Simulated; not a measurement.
# Mg on Zr(0001): change of the work function

Aim: the work function of Zr(0001) at several coverages of Mg (fcc site), and the dipole that each adsorbate carries.

Calculated with an electronic-structure code; plane-wave DFT, PBE, built-in PAW.

**1. Starting point**

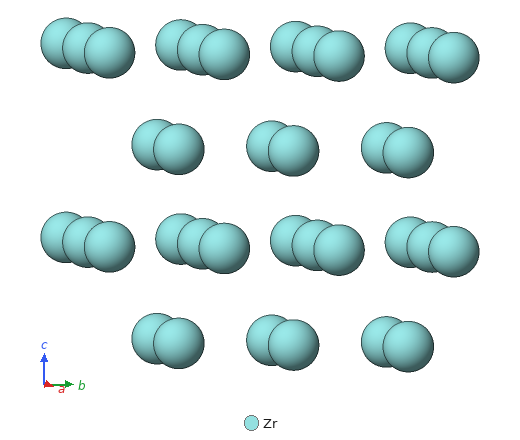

The starting structure, seen from the side, with the c axis up (zirconium light teal). 2×3×1 cells are drawn. Some periodic images of atoms are drawn too.

The cell holds 4 atoms: 4 Zr. Cell: a = 3.230 Å, b = 3.230 Å, c = 25.718 Å, α = 90.0°, β = 90.0°, γ = 60.0°. Vacuum lies along c.

**2. The clean slab**

The bare slab comes first, as the zero from which every change is counted. The two lowest layers are held at bulk places and the upper ones relax. The dipole correction removes the false field that a one-sided slab makes across the periodic vacuum, so each face gets a flat vacuum level of its own.

input.yaml reads:

```yaml
crystal:
  lattice:
    - [3.23, 0.0, 0.0]
    - [1.615, 2.7972620542, 0.0]
    - [0.0, 0.0, 25.718085]
  atoms:
    - { symbol: Zr, position: [0.6666666667, 0.6666666667, 0.3499482951] }
    - { symbol: Zr, position: [0.0, 0.0, 0.449982765] }
    - { symbol: Zr, position: [0.6666666667, 0.6666666667, 0.550017235] }
    - { symbol: Zr, position: [0.0, 0.0, 0.6500517049] }
kpoints:
  mp_grid: { grid: [12, 12, 1] }
hamiltonian:
  xc: pbe
scf:
  occupations: { method: fermi_dirac, width: 0.1 }
  convergence: { dr2_threshold: 1.0e-08 }
efield:
  axis: 3
  dipole_correction: true
  ramp_position: 0.97
  ramp_width: 0.06
relax:
  f_tol: 0.02
  max_steps: 60
  constraints: [{ sites: [0, 1] }]
output:
  write_potential: true
  write_density: true
  volumetric_format: npy
```

Started as:

```
$ dft run input.yaml --threads 4 --pin off --max-ram 16384MiB --backend cpu --events-out ev --progress --plain --runs-dir out
```

Numbers of over 12 decimals in the logs are rounded to 6 here.

What it wrote:

```text
Engine: dft, aarch64-unknown-linux-gnu
Pseudopotentials: kind: paw
Pseudopotential: Zr, paw, valence charge 12, recommended cutoff 420 eV (normal), Zr.paw
Functional definition: PBE
  parameter kappa = 0.804
  parameter beta = 0.066725
  exchange = pbe_x(kappa = kappa, mu = beta*pi^2/3)
  correlation = pbe_c(beta = beta)
Crystal: 4 atoms, lattice volume = 232.367 Å³
Basis set: ecut = 420 eV, 4609 PW (Γ), exchange–correlation on 48×48×360 points (8 copies of the dense FFT grid, shifted against one another)
Bands: 29, of which v1, the nominal top of the filled ones, is band 24 counted from 1 (23 counted from 0)
Symmetry: 6 space group operations
k-points: 19 of 144 (time reversal used)
Non-local potential: Zr, projectors of the file, l = 0: 3, l = 1: 2, l = 2: 2, l = 3: 2
PAW form: soft (Blöchl's): semilocal exchange-correlation on the pseudo side does not see the compensation charge
PAW one-centre angular grid: Zr, 590 points (default); XC on 64 Gauss nodes
Initial density: superposition of atomic densities (neutral atoms: chi_scale 0, normalization atom), corrected by the library's trained network
Initial wavefunctions: pseudopotential atomic-orbital guess
Functional: x = pbe(κ = 0.804, μ = 0.219515), c = pbe(β = 0.066725)
SCF iter   1: F=—  HF=-16733.557492 eV  |F-HF|=—  |Δ(HF+E_count)|=         —  Δρ=4.44e-3  dr2=5.33e-1  ethr=1.77e-3  p=-0.000 e·Å  D=-3.08e-14 V/Å  ΔV_dip=0.00 eV  dr2_dipole=1.07e-7  V_vac-E_F(+/−)=4.13/4.13 eV  ⟨swp⟩=5.6  Hψ=5350  notcnv=0
efield: sawtooth ramp at fractional position 0.9700 (set: `efield.ramp_position`, or a place that a band, a saddle search or an elastic batch's reference lends), width 0.0600; the density the first Hamiltonian is built on has a dipole p = -0.000 e·Å; the dipole correction subtracts the counter field D = -3.08e-14 V/Å, which shifts the + side's vacuum level by +0.00 eV against the − side's; the planar-averaged density in the ramp window peaks in size at 2.6e-5 e/Å³
automatic band count: the SCF goes on with 34 bands, as 29 were too few: the levels above may hold too much charge
preconditioner: auto → LDOS  [metal: Δε(μ)=0.039 eV  Ē_g=3.166 eV  σ=0.100 eV  W_gap=0.10  n_scr=16 (ndim 8)  ℏωp=9.7 eV  f_vac=0.521  D(μ)=7.16/eV (n_scr^D=48)  β→1.0]
SCF iter   2: F=—  HF=-16733.547518 eV  |F-HF|=—  |Δ(HF+E_count)|=   9.97e-3  Δρ=1.07e-3  dr2=7.25e-3  ethr=1.11e-3  p=0.000 e·Å  D=1.44e-5 V/Å  ΔV_dip=-0.00 eV  dr2_dipole=5.00e-9  V_vac-E_F(+/−)=4.15/4.15 eV  ⟨swp⟩=1.6  Hψ=814  notcnv=0
SCF iter   3: F=—  HF=-16733.548002 eV  |F-HF|=—  |Δ(HF+E_count)|=   4.84e-4  Δρ=4.15e-4  dr2=2.47e-3  ethr=1.51e-5  p=0.000 e·Å  D=3.77e-6 V/Å  ΔV_dip=-0.00 eV  dr2_dipole=2.24e-8  V_vac-E_F(+/−)=4.17/4.17 eV  ⟨swp⟩=2.7  Hψ=1033  notcnv=0
SCF iter   4: F=—  HF=-16733.548012 eV  |F-HF|=—  |Δ(HF+E_count)|=   9.41e-6  Δρ=1.52e-4  dr2=1.70e-4  ethr=5.15e-6  p=0.000 e·Å  D=2.31e-6 V/Å  ΔV_dip=-0.00 eV  dr2_dipole=6.00e-9  V_vac-E_F(+/−)=4.17/4.17 eV  ⟨swp⟩=1.5  Hψ=817  notcnv=0
SCF iter   5: F=—  HF=-16733.548025 eV  |F-HF|=—  |Δ(HF+E_count)|=   1.33e-5  Δρ=4.96e-5  dr2=8.66e-6  ethr=3.55e-7  p=0.000 e·Å  D=5.85e-7 V/Å  ΔV_dip=-0.00 eV  dr2_dipole=1.25e-10  V_vac-E_F(+/−)=4.18/4.18 eV  ⟨swp⟩=2.2  Hψ=881  notcnv=0
SCF iter   6: F=—  HF=-16733.547888 eV  |F-HF|=—  |Δ(HF+E_count)|=   1.38e-4  Δρ=1.68e-5  dr2=1.31e-6  ethr=1.80e-8  p=0.000 e·Å  D=4.06e-7 V/Å  ΔV_dip=-0.00 eV  dr2_dipole=7.59e-11  V_vac-E_F(+/−)=4.18/4.18 eV  ⟨swp⟩=2.1  Hψ=956  notcnv=0
SCF iter   7: F=—  HF=-16733.547888 eV  |F-HF|=—  |Δ(HF+E_count)|=   6.91e-7  Δρ=5.91e-6  dr2=1.27e-7  ethr=2.72e-9  p=0.000 e·Å  D=1.44e-7 V/Å  ΔV_dip=-0.00 eV  dr2_dipole=3.05e-11  V_vac-E_F(+/−)=4.18/4.18 eV  ⟨swp⟩=2.0  Hψ=906  notcnv=0
SCF iter   8: F=-16733.547888 eV  HF=-16733.547888 eV  |F-HF|=4.81e-8  |Δ(HF+E_count)|=   6.78e-8  Δρ=1.61e-6  dr2=6.80e-9  ethr=2.08e-11  p=0.000 e·Å  D=7.53e-8 V/Å  ΔV_dip=-0.00 eV  dr2_dipole=3.42e-12  V_vac-E_F(+/−)=4.18/4.18 eV  ⟨swp⟩=7.9  Hψ=4634  notcnv=0
SCF 1 converged in 8 iterations: F = -16733.547888 eV  dr2 = 6.80e-9
  greatest PAW one-centre occupation: 0.996 electrons in one spin orbital (limit 2), on the Zr atom at site 3 (counted from 0), in its partial waves of l = 0
relax step   1: F+E_penalty+E_count = -16733.54788850 eV  Δ(F+E_penalty+E_count) = +0.000e0 eV  max|allowed force component| = 6.086e-1 eV/Å  Δτ_max = 0.0000 Å  (8 SCF iters, accepted)
Bands: 34, of which v1, the nominal top of the filled ones, is band 24 counted from 1 (23 counted from 0)
Initial density: handed on by an earlier stage of this run
Initial wavefunctions: those handed on with the density
SCF iter   1: F=—  HF=-16733.682253 eV  |F-HF|=—  |Δ(HF+E_count)|=         —  Δρ=8.16e-3  dr2=2.95e0  ethr=3.10e-3  p=0.000 e·Å  D=1.77e-8 V/Å  ΔV_dip=-0.00 eV  dr2_dipole=4.96e-1  V_vac-E_F(+/−)=4.17/4.17 eV  ⟨swp⟩=3.9  Hψ=1617  notcnv=1
efield: sawtooth ramp at fractional position 0.9700 (set: `efield.ramp_position`, or a place that a band, a saddle search or an elastic batch's reference lends), width 0.0600; the density the first Hamiltonian is built on has a dipole p = 0.000 e·Å; the dipole correction subtracts the counter field D = 1.77e-8 V/Å, which shifts the + side's vacuum level by -0.00 eV against the − side's; the planar-averaged density in the ramp window peaks in size at 6.6e-7 e/Å³
preconditioner: auto → LDOS  [metal: Δε(μ)=0.013 eV  Ē_g=3.209 eV  σ=0.100 eV  W_gap=0.03  n_scr=16 (ndim 8)  ℏωp=9.7 eV  f_vac=0.523  D(μ)=6.61/eV (n_scr^D=36)  β→1.0]
SCF iter   2: F=—  HF=-16733.583613 eV  |F-HF|=—  |Δ(HF+E_count)|=   9.86e-2  Δρ=3.85e-3  dr2=1.51e-1  ethr=3.10e-3  p=0.006 e·Å  D=4.52e-3 V/Å  ΔV_dip=-0.12 eV  dr2_dipole=7.53e-3  V_vac-E_F(+/−)=4.08/4.19 eV  ⟨swp⟩=2.1  Hψ=1007  notcnv=0
SCF iter   3: F=—  HF=-16733.575182 eV  |F-HF|=—  |Δ(HF+E_count)|=   8.43e-3  Δρ=1.72e-3  dr2=3.30e-2  ethr=3.14e-4  p=0.002 e·Å  D=1.91e-3 V/Å  ΔV_dip=-0.05 eV  dr2_dipole=1.60e-3  V_vac-E_F(+/−)=4.14/4.19 eV  ⟨swp⟩=2.1  Hψ=1085  notcnv=0
SCF iter   4: F=—  HF=-16733.570447 eV  |F-HF|=—  |Δ(HF+E_count)|=   4.74e-3  Δρ=3.20e-4  dr2=1.62e-3  ethr=6.87e-5  p=0.003 e·Å  D=2.32e-3 V/Å  ΔV_dip=-0.06 eV  dr2_dipole=6.30e-4  V_vac-E_F(+/−)=4.12/4.18 eV  ⟨swp⟩=2.2  Hψ=884  notcnv=0
SCF iter   5: F=—  HF=-16733.570489 eV  |F-HF|=—  |Δ(HF+E_count)|=   4.20e-5  Δρ=8.70e-5  dr2=4.19e-5  ethr=3.38e-6  p=0.003 e·Å  D=2.22e-3 V/Å  ΔV_dip=-0.06 eV  dr2_dipole=4.77e-12  V_vac-E_F(+/−)=4.13/4.18 eV  ⟨swp⟩=1.8  Hψ=842  notcnv=0
[...]
SCF iter   2: F=—  HF=-16733.588224 eV  |F-HF|=—  |Δ(HF+E_count)|=   1.75e-2  Δρ=1.52e-3  dr2=1.85e-2  ethr=1.00e-3  p=0.000 e·Å  D=1.96e-4 V/Å  ΔV_dip=-0.01 eV  dr2_dipole=1.41e-3  V_vac-E_F(+/−)=4.18/4.18 eV  ⟨swp⟩=2.1  Hψ=746  notcnv=0
SCF iter   3: F=—  HF=-16733.587669 eV  |F-HF|=—  |Δ(HF+E_count)|=   5.55e-4  Δρ=9.07e-4  dr2=7.70e-3  ethr=3.86e-5  p=0.002 e·Å  D=1.21e-3 V/Å  ΔV_dip=-0.03 eV  dr2_dipole=1.54e-4  V_vac-E_F(+/−)=4.15/4.18 eV  ⟨swp⟩=2.0  Hψ=1095  notcnv=0
SCF iter   4: F=—  HF=-16733.586442 eV  |F-HF|=—  |Δ(HF+E_count)|=   1.23e-3  Δρ=2.74e-4  dr2=8.39e-4  ethr=1.60e-5  p=0.001 e·Å  D=8.17e-4 V/Å  ΔV_dip=-0.02 eV  dr2_dipole=2.72e-5  V_vac-E_F(+/−)=4.16/4.18 eV  ⟨swp⟩=2.4  Hψ=905  notcnv=0
SCF iter   5: F=—  HF=-16733.586355 eV  |F-HF|=—  |Δ(HF+E_count)|=   8.77e-5  Δρ=8.20e-5  dr2=6.18e-5  ethr=1.75e-6  p=0.001 e·Å  D=5.20e-4 V/Å  ΔV_dip=-0.01 eV  dr2_dipole=1.66e-7  V_vac-E_F(+/−)=4.17/4.18 eV  ⟨swp⟩=2.2  Hψ=858  notcnv=0
SCF iter   6: F=—  HF=-16733.586338 eV  |F-HF|=—  |Δ(HF+E_count)|=   1.64e-5  Δρ=1.74e-5  dr2=2.75e-6  ethr=1.29e-7  p=0.001 e·Å  D=4.48e-4 V/Å  ΔV_dip=-0.01 eV  dr2_dipole=4.50e-8  V_vac-E_F(+/−)=4.17/4.18 eV  ⟨swp⟩=2.4  Hψ=943  notcnv=0
SCF iter   7: F=—  HF=-16733.586204 eV  |F-HF|=—  |Δ(HF+E_count)|=   1.35e-4  Δρ=3.61e-6  dr2=7.10e-8  ethr=5.74e-9  p=0.001 e·Å  D=4.12e-4 V/Å  ΔV_dip=-0.01 eV  dr2_dipole=1.39e-8  V_vac-E_F(+/−)=4.17/4.18 eV  ⟨swp⟩=2.2  Hψ=939  notcnv=0
SCF iter   8: F=-16733.586204 eV  HF=-16733.586204 eV  |F-HF|=4.02e-9  |Δ(HF+E_count)|=   3.15e-8  Δρ=1.22e-6  dr2=9.25e-9  ethr=2.08e-11  p=0.001 e·Å  D=4.07e-4 V/Å  ΔV_dip=-0.01 eV  dr2_dipole=1.17e-9  V_vac-E_F(+/−)=4.17/4.18 eV  ⟨swp⟩=9.7  Hψ=4357  notcnv=0
SCF 3 converged in 8 iterations: F = -16733.586204 eV  dr2 = 9.25e-9
relax step   3: F+E_penalty+E_count = -16733.58620364 eV  Δ(F+E_penalty+E_count) = -1.585e-2 eV  max|allowed force component| = 5.321e-2 eV/Å  Δτ_max = 0.0631 Å  (8 SCF iters, accepted)
SCF iter   1: F=—  HF=-16733.587047 eV  |F-HF|=—  |Δ(HF+E_count)|=         —  Δρ=4.83e-4  dr2=5.16e-3  ethr=3.16e-4  p=0.001 e·Å  D=4.07e-4 V/Å  ΔV_dip=-0.01 eV  dr2_dipole=1.05e-5  V_vac-E_F(+/−)=4.17/4.18 eV  ⟨swp⟩=2.0  Hψ=1029  notcnv=0
efield: sawtooth ramp at fractional position 0.9700 (set: `efield.ramp_position`, or a place that a band, a saddle search or an elastic batch's reference lends), width 0.0600; the density the first Hamiltonian is built on has a dipole p = 0.001 e·Å; the dipole correction subtracts the counter field D = 4.07e-4 V/Å, which shifts the + side's vacuum level by -0.01 eV against the − side's; the planar-averaged density in the ramp window peaks in size at 5.7e-7 e/Å³
preconditioner: auto → LDOS  [metal: Δε(μ)=0.004 eV  Ē_g=3.183 eV  σ=0.100 eV  W_gap=0.01  n_scr=16 (ndim 8)  ℏωp=9.7 eV  f_vac=0.522  D(μ)=6.82/eV (n_scr^D=48)  β→1.0]
SCF iter   2: F=—  HF=-16733.586756 eV  |F-HF|=—  |Δ(HF+E_count)|=   2.91e-4  Δρ=2.72e-4  dr2=1.00e-3  ethr=1.08e-5  p=0.001 e·Å  D=9.51e-4 V/Å  ΔV_dip=-0.02 eV  dr2_dipole=2.26e-5  V_vac-E_F(+/−)=4.15/4.18 eV  ⟨swp⟩=2.1  Hψ=911  notcnv=0
SCF iter   3: F=—  HF=-16733.586698 eV  |F-HF|=—  |Δ(HF+E_count)|=   5.82e-5  Δρ=8.73e-5  dr2=6.36e-5  ethr=2.09e-6  p=0.001 e·Å  D=6.71e-4 V/Å  ΔV_dip=-0.02 eV  dr2_dipole=7.30e-7  V_vac-E_F(+/−)=4.16/4.18 eV  ⟨swp⟩=2.1  Hψ=839  notcnv=0
SCF iter   4: F=—  HF=-16733.586685 eV  |F-HF|=—  |Δ(HF+E_count)|=   1.23e-5  Δρ=2.43e-5  dr2=2.38e-6  ethr=1.32e-7  p=0.001 e·Å  D=6.62e-4 V/Å  ΔV_dip=-0.02 eV  dr2_dipole=5.91e-9  V_vac-E_F(+/−)=4.16/4.18 eV  ⟨swp⟩=2.1  Hψ=1056  notcnv=0
SCF iter   5: F=—  HF=-16733.586552 eV  |F-HF|=—  |Δ(HF+E_count)|=   1.33e-4  Δρ=6.36e-6  dr2=2.65e-7  ethr=4.97e-9  p=0.001 e·Å  D=6.28e-4 V/Å  ΔV_dip=-0.02 eV  dr2_dipole=9.33e-12  V_vac-E_F(+/−)=4.16/4.18 eV  ⟨swp⟩=2.1  Hψ=870  notcnv=0
SCF iter   6: F=—  HF=-16733.586552 eV  |F-HF|=—  |Δ(HF+E_count)|=   9.86e-8  Δρ=2.51e-6  dr2=6.68e-8  ethr=5.53e-10  p=0.001 e·Å  D=6.03e-4 V/Å  ΔV_dip=-0.02 eV  dr2_dipole=4.39e-9  V_vac-E_F(+/−)=4.16/4.18 eV  ⟨swp⟩=2.4  Hψ=944  notcnv=0
SCF iter   7: F=-16733.586552 eV  HF=-16733.586552 eV  |F-HF|=1.51e-9  |Δ(HF+E_count)|=   6.61e-9  Δρ=9.70e-7  dr2=6.99e-9  ethr=2.08e-11  p=0.001 e·Å  D=5.86e-4 V/Å  ΔV_dip=-0.02 eV  dr2_dipole=4.53e-10  V_vac-E_F(+/−)=4.16/4.18 eV  ⟨swp⟩=7.0  Hψ=4305  notcnv=0
SCF 4 converged in 7 iterations: F = -16733.586552 eV  dr2 = 6.99e-9
relax step   4: F+E_penalty+E_count = -16733.58655243 eV  Δ(F+E_penalty+E_count) = -3.488e-4 eV  max|allowed force component| = 8.148e-3 eV/Å  Δτ_max = 0.0117 Å  (7 SCF iters, accepted)
NSCF: frozen V_eff on 19 k-points
the band table was solved once a step of the walk had ended and its energy, with any forces and stress, was formed, with the checks that follow a solve (2926 applications of the Hamiltonian). They found nothing against the state; the energy, forces and stress were not computed again (output.eigenvalues in the input reference)
WARN: The input density's exchange-correlation potential varies sharply where the density is thin. Do not read a vacuum level from v_tot or v_xc, or from such a field of the output density. On a cell that repeats whose density bears no net charge and no dipole along the vacuum's axis use v_es (v_loc + v_h of the components); under efield.dipole_correction with no amplitude use v_es + v_field, which holds any external [...]
SCF converged after 7 iterations
Free energy (F): -16733.586552 eV
Harris-Foulkes:  -16733.586552 eV  (|F-HF|=1.51e-9)
Internal energy: -16733.365929 eV  (E = F + TS)
E sigma→0 (E₀):  -16733.476241 eV
Entropy (-TS):   -0.220623 eV (-55.156 meV/atom)
Fermi energy:    3.221640 eV
Dipole field:    D = 0.000559 V/Å  (p = 0.000718 e·Å, saw-weighted, corrected)
Work function:   Φ+ = 4.1653 eV   Φ− = 4.1797 eV
Levels:          The Fermi level and band energies are counted from a zero that moves with the ramp; work functions are not
--- Per-component energies (eV) ---
  E_band       = -903.791513
  E_kinetic    = 1326.002277
  E_local      = -39066.160086  (includes V_loc(G=0)·N_el)
  E_nonlocal   = 323.579392
  E_hartree    = 18796.930132
  E_xc         = -642.831300
  E_vxc        = -758.598659  (∫ρ·V_xc dr)
  E_paw        = -11816.668411  (= ΣΔE_a)
  E_vpaw       = -322.475559  (= ΣTr[D̂ρ^β])
  E_aug_tail   = 0.000098  (compensation charges beyond the density's cutoff)
  E_efield     = 0.000000  (sawtooth field / dipole correction)
  E_vefield    = -0.000443  (∫n·V_field dr)
  E_ewald      = 14345.781969
  E_smearing   = -0.220623  (= −TS)
  E_closure    = -0.000000  (closes the sum)
  Σ components = -16733.586552   (vs F -16733.586552, Δ=0.00e0)
--- Forces (eV/Å), atoms counted from 1 ---
  atom   1  Zr     0.00000000    -0.00000000     0.45026784
  atom   2  Zr    -0.00000000     0.00000000    -0.44766617
  atom   3  Zr     0.00000000    -0.00000000    -0.00814803
  atom   4  Zr     0.00000000     0.00000000     0.00554616
  max |Σ_I F_I| component: 2.11e-7 eV/Å
--- Band table (eV; the first three rows and the last of 19) ---
  k-point 0: bands = [... 20 lower, 2.9732, 3.2750, 3.7893, 3.8564, 3.9939, 3.9939, 4.0865, 4.0865, ... 6 higher]
  k-point 1: bands = [... 20 lower, 2.8778, 3.2564, 3.5627, 3.6203, 3.8534, 3.9788, 4.1411, 4.2093, ... 6 higher]
  k-point 2: bands = [... 20 lower, 2.5727, 2.9194, 3.0801, 3.3553, 3.5026, 3.6525, 4.0458, 4.2786, ... 6 higher]
  k-point 18: bands = [... 20 lower, 2.1808, 2.4031, 2.4729, 3.2680, 3.2803, 3.3333, 3.3858, 3.4952, ... 6 higher]
--- Relaxed structure (4 steps of the walk, 4 accepted, 0 SCFs on fresh bases) ---
  F+E_penalty+E_count = -16733.58655243 eV   max|allowed force component| = 8.148e-3 eV/Å
  atoms:
    - { symbol: Zr, position: [0.666667, 0.666667, 0.3499482951] }
    - { symbol: Zr, position: [0.0, 0.0, 0.449982765] }
    - { symbol: Zr, position: [0.666667, 0.666667, 0.553889] }
    - { symbol: Zr, position: [-1.312544036259049e-18, -4.428134411977808e-19, 0.648750] }
```

It took 11 s on 4 threads of Arm Neoverse V2, shared host; peak memory 0.57 GiB; 41 s of CPU time.

Step by step:

```
step  energy less that of the first step (eV)  largest force component (eV/Å)
   1                                   0.0000                          0.6086
   2                                  -0.0225                          0.4689
   3                                  -0.0383                          0.0532
   4                                  -0.0387                          0.0081
```

The run keeps the 6 symmetry operations that it works with, so distortions that break them were not tested.

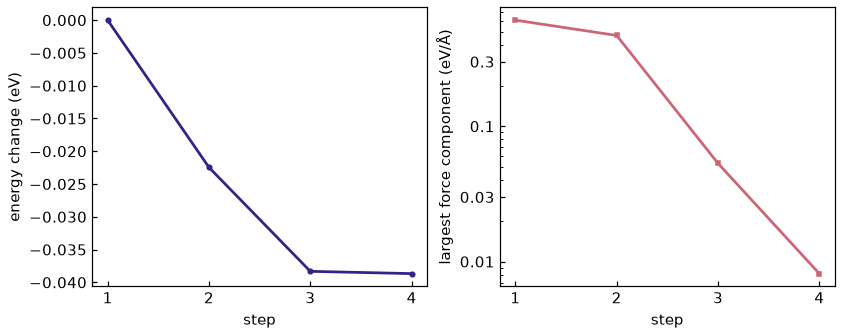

Energy and largest force along the relaxation.

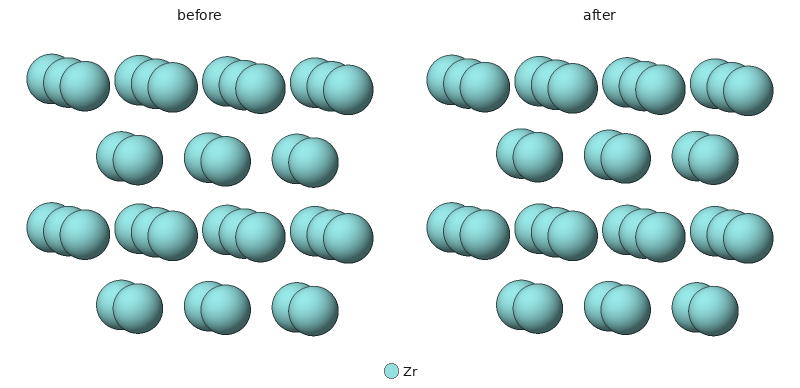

Before and after, at one scale.

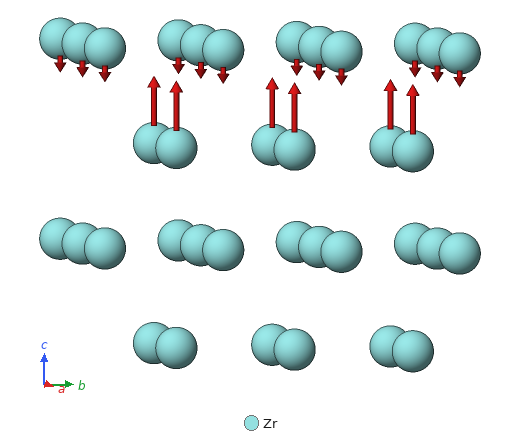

Displacements in the relaxation, exaggerated; the longest in the cell stands for 0.10 Å. 2×3×1 cells are drawn. Some periodic images of atoms are drawn too.

The atoms that moved most (Å):

```
atom     dx     dy      dz  length
 Zr3  0.000  0.000   0.100   0.100
 Zr4  0.000  0.000  -0.033   0.033
```

The relaxed structure:

```cif
data_structure
_symmetry_space_group_name_H-M 'P 1'
_symmetry_Int_Tables_number 1
_cell_length_a 3.2300
_cell_length_b 3.2300
_cell_length_c 25.7181
_cell_angle_alpha 90.000
_cell_angle_beta 90.000
_cell_angle_gamma 60.000
_cell_volume 232.37
loop_
_atom_site_label
_atom_site_type_symbol
_atom_site_fract_x
_atom_site_fract_y
_atom_site_fract_z
_atom_site_occupancy
Zr1 Zr 0.66667 0.66667 0.34995 1
Zr2 Zr 0.00000 0.00000 0.44998 1
Zr3 Zr 0.66667 0.66667 0.55389 1
Zr4 Zr 0.00000 0.00000 0.64875 1
```

This step gave:

| Item | Value |
| --- | --- |
| energy at zero smearing | -16733.4762 eV |
| work function, upper face | 4.165 eV |
| dipole along the normal | 7.18e-4 e·Å |

Running mean over 2.573 Å of the planar mean; the ramp of the sawtooth is left out. The electron's electrostatic potential energy less the Fermi level by z:

```
z (Å)  electron's electrostatic potential energy less the Fermi level (eV)
    4                                                                 4.18
    5                                                                 4.15
    6                                                                 3.92
    7                                                                 2.15
    8                                                                -5.14
    9                                                                -8.45
   10                                                                -8.32
   11                                                                -8.29
   12                                                                -8.16
   13                                                                -7.60
   14                                                                -8.25
   15                                                                -9.02
   16                                                                -9.04
   17                                                                -8.19
   18                                                                -2.56
   19                                                                 3.09
   20                                                                 4.03
   21                                                                 4.15
   22                                                                 4.16
```

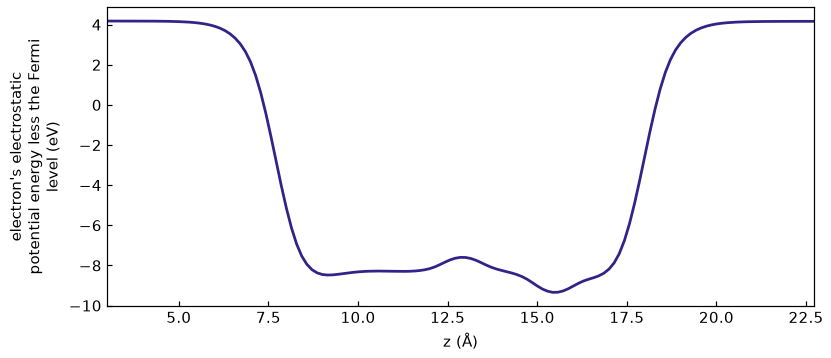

Electron's electrostatic potential energy less the Fermi level, plotted against z.

The relaxation took 4 steps and lowered the energy by 0.039 eV; the largest force on the free atoms ends at 0.0081 eV/Å.

The work function of the upper face is 4.17 eV.

(Continued in part 2 of 4.)

[Logs are printed without paths, hosts, clocks, repeated set-up lines and the standing remarks that a program may print on its own settings, such as how far it seeks lower states.]

[Hosts, paths, dates, database ids (printed as entryN), source tags and the programs' standing remarks are cut or masked in the printed files.]

[Maps of the electrostatic potential energy from the program leave out the sawtooth potential of an applied field or a dipole correction, so their vacuum need not be flat; planar profiles and work functions include it.]
